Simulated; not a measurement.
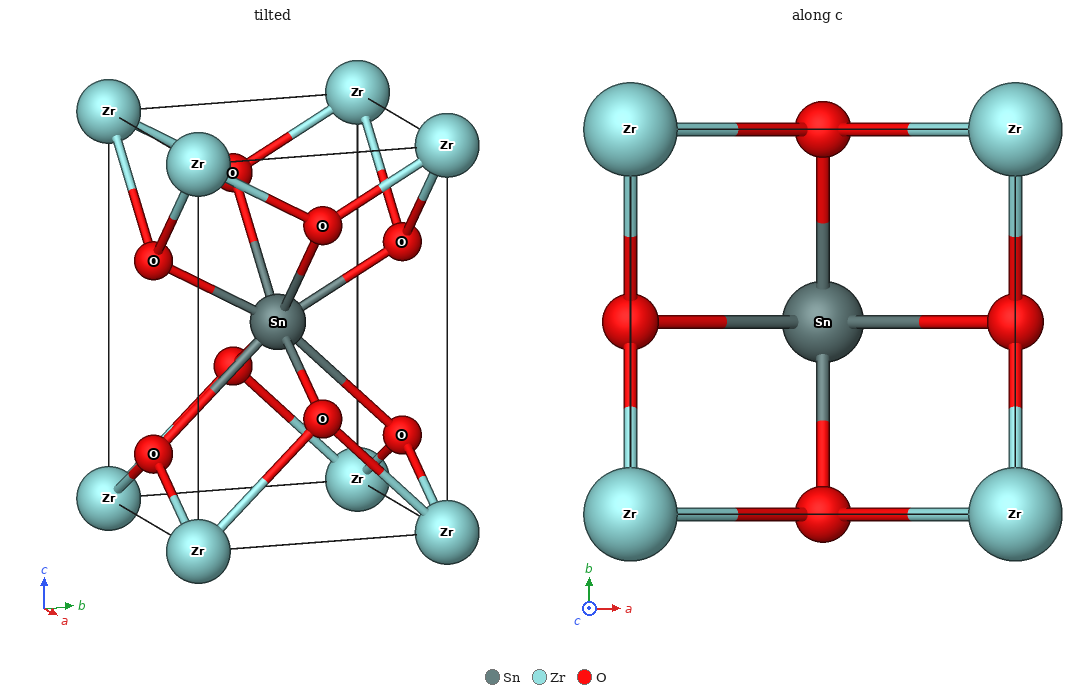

Ball-and-stick representation of a periodic structure, projected slightly off an axis and along the c axis. Atoms at the boundary of the conventional unit cell (the box) are drawn once for each face, edge or corner they touch.

ZrSnO4, space group P-4m2 (No. 115), a = 3.577 Å, b = 3.577 Å, c = 5.359 Å, α = 90.00°, β = 90.00°, γ = 90.00°. The initial geometry was a structure type filled with these elements by a generator (whether the compound takes this form wasn't checked). Earlier steps of the study, as a rule a relaxation of our own, may have changed the cell and positions, so they can lie some per cent off the listed ones. It went into a calculation with the program.

This one geometry was computed with an electronic-structure code (DFT, plane waves, PAW) at five levels of theory: PBE0, r2SCAN, HSE06, PBE and PBE with spin-orbit coupling. It was relaxed beforehand with r2SCAN.

**Which level gives the highest pressure at this volume, and what does that say about its equilibrium volume?**

Highest: PBE (6.1 GPa) and PBE with spin-orbit coupling (6.0 GPa), which points to the largest equilibrium volume. Lowest, with the smallest volume: PBE0 (-2.3 GPa) and HSE06 (-2.3 GPa). Levels within 0.5 GPa of each other can't be told apart.

**How does the band gap change with the level of theory?**

PBE: a gap of 2.01 eV, indirect; PBE with spin-orbit coupling: a gap of 2.01 eV, indirect; r2SCAN: a gap of 2.54 eV, indirect; HSE06: a gap of 3.39 eV, indirect; PBE0: a gap of 4.11 eV, indirect.

**Collect the results in a table.**

| level | cutoff (eV) | k-mesh of the run's cell | gap (eV) | pressure (GPa) |
| --- | --- | --- | --- | --- |
| PBE0 | 420 | 4×4×4 | 4.11 | -2.3 |
| r2SCAN | 500 | 8×8×6 | 2.54 | 0.0 |
| HSE06 | 420 | 4×4×4 | 3.39 | -2.3 |
| PBE | 420 | 8×8×6 | 2.01 | 6.1 |
| PBE with spin-orbit coupling | 420 | 8×8×6 | 2.01 | 6.0 |

Gaps are taken on the k-mesh, the band path or extra points of each run.

Cost: 5 timed runs behind this (inputs of 6 atoms) took 4.5 to 33 s of wall time each (median 21 s), on 4 threads of Arm Neoverse V2. Of these: PBE band structure, 4.5 s; r2SCAN single point, 9.5 s; PBE0 single point, 31 s; HSE06 single point, 33 s. Launch command: `dft run input.yaml --threads 4 --pin off --max-ram 6451MiB --backend cpu --events-out ev --progress --plain --runs-dir out`. The times give a sense of scale, and aren't a controlled comparison. The hosts were shared, so the times are rough. The program was a development build.
